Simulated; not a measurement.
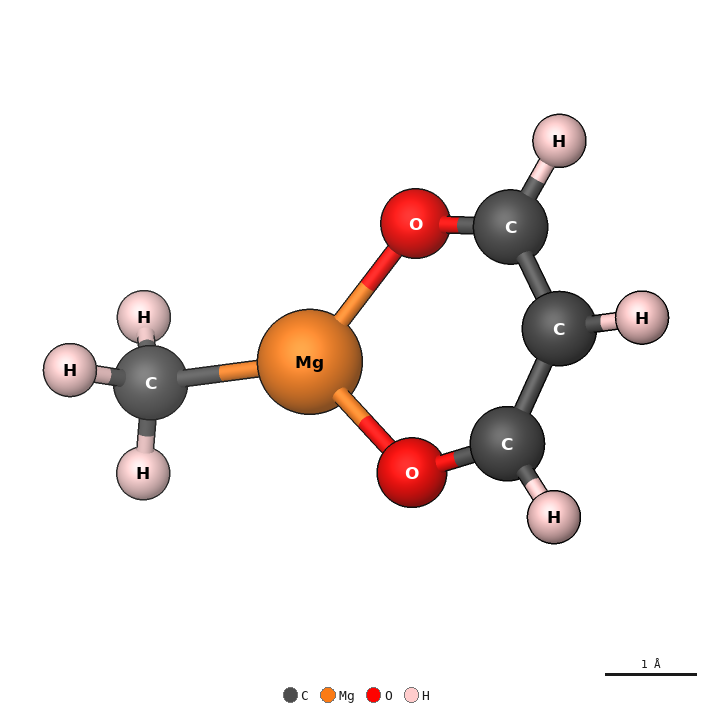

The structure as it stands in the input.

The calculation was set up as follows.

```yaml
crystal:
  periodic: [false, false, false]
  atoms:
    - {symbol: C, position_ang: [0.029818, -1.255163, 2.767189]}
    - {symbol: Mg, position_ang: [0.004189, -0.398150, 0.875043]}
    - {symbol: O, position_ang: [-0.103150, -1.119968, -0.942673]}
    - {symbol: C, position_ang: [-0.098019, -0.439061, -2.003652]}
    - {symbol: C, position_ang: [-0.018454, 0.949520, -2.101707]}
    - {symbol: C, position_ang: [0.068150, 1.792640, -0.994563]}
    - {symbol: O, position_ang: [0.087824, 1.444877, 0.217044]}
    - {symbol: H, position_ang: [-0.544101, -2.187011, 2.804333]}
    - {symbol: H, position_ang: [-0.390355, -0.587389, 3.526532]}
    - {symbol: H, position_ang: [1.047427, -1.499520, 3.091299]}
    - {symbol: H, position_ang: [-0.163382, -1.003001, -2.944511]}
    - {symbol: H, position_ang: [-0.024694, 1.395570, -3.087174]}
    - {symbol: H, position_ang: [0.125146, 2.872059, -1.192358]}
basis:
  gaussian: {orbitals: "6-31G*"}
hamiltonian: {xc: {name: BLYP}}
md: {timestep: 1 fs, n_steps: 50, ensemble: nve, temperature: 1500, initial_velocities: maxwell_boltzmann, seed: 64}
```

It was started with:

```sh
dft run in.yaml --threads 4 --pin off --events-out ev --progress --plain --max-ram 11315MiB
```

Result (its end):

```
mean field -13781.87468167 eV, -506.4745528611 hartree, gradient 2.0e-5 eV, S^2 0.000000; 0 other end points of the search recorded, 0 dependent functions left out
the calculation of the forces begins
reference -13781.87507527 eV, -506.4745673256 hartree; 29, 29 occupied and 92, 92 virtual orbitals, 1400 factors
1400 factors; their error is unknown
mean field -13781.87468167 eV, -506.4745528611 hartree, gradient 2.4e-5 eV, S^2 0.000000; 1 other end points of the search recorded, 0 dependent functions left out
the calculation of the forces begins
reference -13781.87507527 eV, -506.4745673256 hartree; 29, 29 occupied and 92, 92 virtual orbitals, 1400 factors
md step    50: t =    50.00 fs  T =   637.0 K  F+E_penalty+E_count = -13781.87468167 eV  E_kin = 0.905739 eV  conserved = -13780.96894313 eV  (34 SCF iters)
Total energy: -13781.87507527 eV, -506.4745673256 hartree
Atom 0 at    -0.123887    -0.857460     2.912935 Å, force     0.484350    -0.836033     2.297472 eV/Å
Atom 1 at     0.136389    -0.660998     0.797056 Å, force     0.089508     0.590554     0.107969 eV/Å
Atom 2 at     0.056894    -1.144312    -1.159577 Å, force    -0.486153    -0.833272    -0.443600 eV/Å
Atom 3 at    -0.155923    -0.388681    -2.221350 Å, force     0.625070    -1.460062     2.985201 eV/Å
Atom 4 at    -0.192214     0.964606    -2.002775 Å, force     0.764904     4.172534    -2.378723 eV/Å
Atom 5 at    -0.038739     1.827017    -0.861980 Å, force     0.300811    -2.396876     2.212667 eV/Å
Atom 6 at     0.168314     1.367563     0.355071 Å, force    -0.465584     0.366280    -1.199314 eV/Å
Atom 7 at    -1.223590    -0.785312     3.124626 Å, force     0.315294     0.959811    -0.193213 eV/Å
Atom 8 at     0.499428    -0.148470     3.575174 Å, force    -1.094850     0.409311    -1.295827 eV/Å
Atom 9 at     0.040085    -1.669073     3.697006 Å, force     0.225453    -0.626275    -1.466895 eV/Å
Atom 10 at    -0.301983    -0.935544    -3.177719 Å, force     0.144290     0.580303     0.076074 eV/Å
Atom 11 at     0.020018     1.613636    -2.890725 Å, force    -1.020531    -0.483981    -0.083864 eV/Å
Atom 12 at    -0.123713     2.938220    -0.899188 Å, force     0.117439    -0.442294    -0.617948 eV/Å
Dipole moment:    -0.010161     0.121643    -0.641642 e Å
```

The calculation finished and met its thresholds.

Run time: the run behind this (13 atoms in its input) took 84 s (wall time) on 4 threads of Intel Xeon Platinum 8259CL. The host was shared with other jobs. The program was a development build.
